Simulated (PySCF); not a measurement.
**doublet C2H5N+ at 6 levels**

Aim: a comparison of 6 runs (UB3LYP/6-31G*, U-wB97M-V/def2-SVPD, U-wB97X/def2-SVPD, UB2PLYP/def2-SVPD, UM06-2X/def2-SVPD, USCS-MP2/def2-SVPD) of doublet C2H5N+. The job is set up through a Python script.

The calculation is run with PySCF 2.14.0.

1 further run of the same task is left out (set aside as unsound or not needed).

## (1) The system as given

C2H5N+ has 8 atoms, charge +1, and is taken as a doublet. SMILES of the parent species: `C1CN1`. Geometry: relaxed at PBE0-D4/def2-TZVP. That shape belongs to the parent species and isn't relaxed for this state.

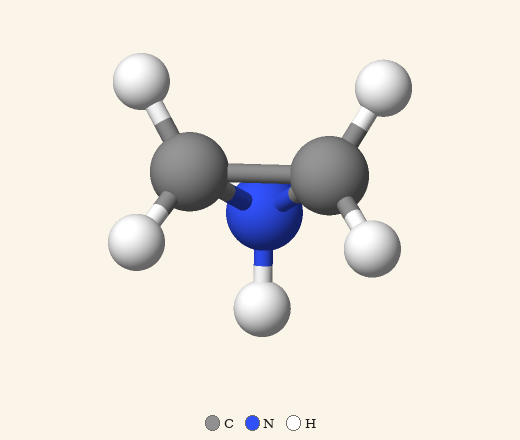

Viewed from a chosen angle; carbon grey, nitrogen blue, hydrogen white.

## (2) A single-point energy at UB3LYP/6-31G(d) (spherical functions) (run 1)

File geometry.xyz:

```xyz
8

C     -0.441950     0.372860    -0.526630
C      0.701820     0.041300     0.342680
N     -0.646410    -0.379240     0.705850
H     -0.523890    -0.146250    -1.476300
H     -0.850360     1.377350    -0.521460
H      1.130680     0.803020     0.984310
H      1.406100    -0.705720    -0.009460
H     -0.775990    -1.363310     0.501020
```

File input.py:

```python
from pyscf import gto, dft

mol = gto.M(
    atom='geometry.xyz',
    spin=1,
    verbose=3,
    max_memory=1860,
    charge=1,
    basis='6-31g*',
)

calc0 = dft.UKS(mol, xc='b3lyp')
calc0.conv_tol = 1e-10
calc0.grids.level = 5
calc0.kernel()
if not calc0.converged:
    calc0 = calc0.newton().run(calc0.mo_coeff, calc0.mo_occ)

etot = calc0.e_tot
print('Final energy', etot)
```

Command:

```sh
$ OMP_NUM_THREADS=1 python input.py
```

What it wrote:

```text
converged SCF energy = -133.56501938489  <S^2> = 0.75279523  2S+1 = 2.0027933
Final energy -133.5650193848898
```

Run time: 16 s. Hardware: 1 thread of Arm Neoverse V1, shared host; peak memory 0.3 GiB.

## (3) A single-point energy at U-wB97M-V/def2-SVPD (run 2)

File calc.py:

```python
from pyscf import gto, dft

mol = gto.M(
    atom='''
C     -0.835164     0.704603    -0.995186
C      1.326248     0.078046     0.647571
N     -1.221538    -0.716660     1.333863
H     -0.990009    -0.276372    -2.789803
H     -1.606948     2.602814    -0.985417
H      2.136676     1.517488     1.860076
H      2.657144    -1.333618    -0.017877
H     -1.466409    -2.576283     0.946791
''',
    basis='def2-svpd',
    spin=1,
    verbose=3,
    unit='bohr',
    max_memory=1860,
    charge=1,
)

ks = dft.UKS(mol, xc='wb97m-v')
ks.grids.level = 5
ks.conv_tol = 1e-10
ks.nlcgrids.level = 1
ks.kernel()
if not ks.converged:
    ks = ks.newton().run(ks.mo_coeff, ks.mo_occ)

e_tot = ks.e_tot
print(f'total energy: {e_tot:.8f} hartree')
```

Command:

```sh
$ OMP_NUM_THREADS=1 python calc.py
```

What it wrote:

```text
WARN: HOMO -0.28733280492358 >= LUMO -0.287332804923582

converged SCF energy = -133.400657116559  <S^2> = 0.75345842  2S+1 = 2.0034554
total energy: -133.40065712 hartree
```

Run time: 2.6 min. Hardware: 1 thread of Arm Neoverse V1, shared host; peak memory 0.57 GiB.

## (4) The energy at U-wB97X/def2-SVPD (run 3)

File job.py:

```python
from pyscf import gto, dft

system = gto.Mole()
system.atom = '''
C     -0.441950     0.372860    -0.526630
C      0.701820     0.041300     0.342680
N     -0.646410    -0.379240     0.705850
H     -0.523890    -0.146250    -1.476300
H     -0.850360     1.377350    -0.521460
H      1.130680     0.803020     0.984310
H      1.406100    -0.705720    -0.009460
H     -0.775990    -1.363310     0.501020
'''
system.spin = 1
system.charge = 1
system.max_memory = 1860
system.basis = 'def2-svpd'
system.verbose = 4
system.build()

mf = dft.UKS(system)
mf.xc = 'wb97x'
mf.grids.level = 5
mf.conv_tol = 1e-10
mf.kernel()
if not mf.converged:
    mf = mf.newton().run(mf.mo_coeff, mf.mo_occ)

energy = mf.e_tot
print('E = %.10f Eh' % energy)
```

Command:

```sh
$ OMP_NUM_THREADS=1 python job.py
```

What it wrote:

```text
PySCF version 2.14.0

[... 56 lines left out ...]
WARN: HOMO -0.295433465142474 >= LUMO -0.295433465142473
[... 54 lines left out ...]
converged SCF energy = -133.43802615701  <S^2> = 0.75422625  2S+1 = 2.0042218
E = -133.4380261570 Eh
```

It took 63 s on 1 thread of Arm Neoverse V1, shared host; peak memory 0.51 GiB.

Runs 4 to 5 aren't shown in full; the table further down has their settings and results.

## (5) A single-point energy at USCS-MP2/def2-SVPD (run 6)

File job.py:

```python
from pyscf import gto, mp

molecule = gto.M(
    atom='''
C       -0.441950       0.372860      -0.526630
C        0.701820       0.041300       0.342680
N       -0.646410      -0.379240       0.705850
H       -0.523890      -0.146250      -1.476300
H       -0.850360       1.377350      -0.521460
H        1.130680       0.803020       0.984310
H        1.406100      -0.705720      -0.009460
H       -0.775990      -1.363310       0.501020
''',
    basis='def2-svpd',
    charge=1,
    max_memory=1860,
    verbose=3,
    spin=1,
)

mf = molecule.UHF()
mf.conv_tol = 1e-10
mf.kernel()
if not mf.converged:
    mf = mf.newton().run(mf.mo_coeff, mf.mo_occ)

pt = mp.MP2(mf, frozen=3).run()
e_final = mf.e_tot + 1.2 * pt.e_corr_os + pt.e_corr_ss / 3
print(f'total energy: {e_final:.8f} hartree')
```

Command:

```sh
$ OMP_NUM_THREADS=1 python job.py
```

What it wrote:

```text
converged SCF energy = -132.633241084801  <S^2> = 0.76139369  2S+1 = 2.0113614
E(UMP2) = -133.051785659665  E_corr = -0.418544574864055
E(SCS-UMP2) = -133.05022315058  E_corr = -0.416982065779891
total energy: -133.05022315 hartree
```

It took 5.1 s on 1 thread of Arm Neoverse V1, shared host; peak memory 0.25 GiB.

## (6) Overview of the runs

| run | level | nlc grid | frozen core orbitals | energy (Eh) | HOMO energy (eV) | LUMO energy (eV) | ⟨S²⟩ | wall time |
| --- | --- | --- | --- | --- | --- | --- | --- | --- |
| 1 | UB3LYP/6-31G* (spherical functions) | – | – | -133.565019 | -16.31 | -12.49 | 0.753 | 16 s |
| 2 | U-wB97M-V/def2-SVPD | 1 | – | -133.400657 | -18.95 | -10.01 | 0.753 | 2.6 min |
| 3 | U-wB97X/def2-SVPD | – | – | -133.438026 | -19.17 | -9.89 | 0.754 | 63 s |
| 4 | UB2PLYP/def2-SVPD | – | 3 | -133.326301 | -17.99 | -10.30 | 0.756 | 39 s |
| 5 | UM06-2X/def2-SVPD | – | – | -133.400024 | -17.91 | -11.06 | 0.754 | 2.7 min |
| 6 | USCS-MP2/def2-SVPD | – | 3 | -133.050223 | -20.05 | -6.64 | 0.761 | 5.1 s |

## (7) What came out

```
                                                         quantity          value
                                              run 6: total energy  -133.05022 Eh
run 6: HOMO energy (Hartree–Fock orbitals) (highest over α and β)      -20.05 eV
 run 6: LUMO energy (Hartree–Fock orbitals) (lowest over α and β)       -6.64 eV
               run 6: correlation energy (3 core orbitals frozen)     -417.0 mEh
                         run 6: ⟨S²⟩ of the reference determinant          0.761
```

Totals of different functionals can't be ranked against each other. All runs together took 7.4 min, the longest 2.7 min.
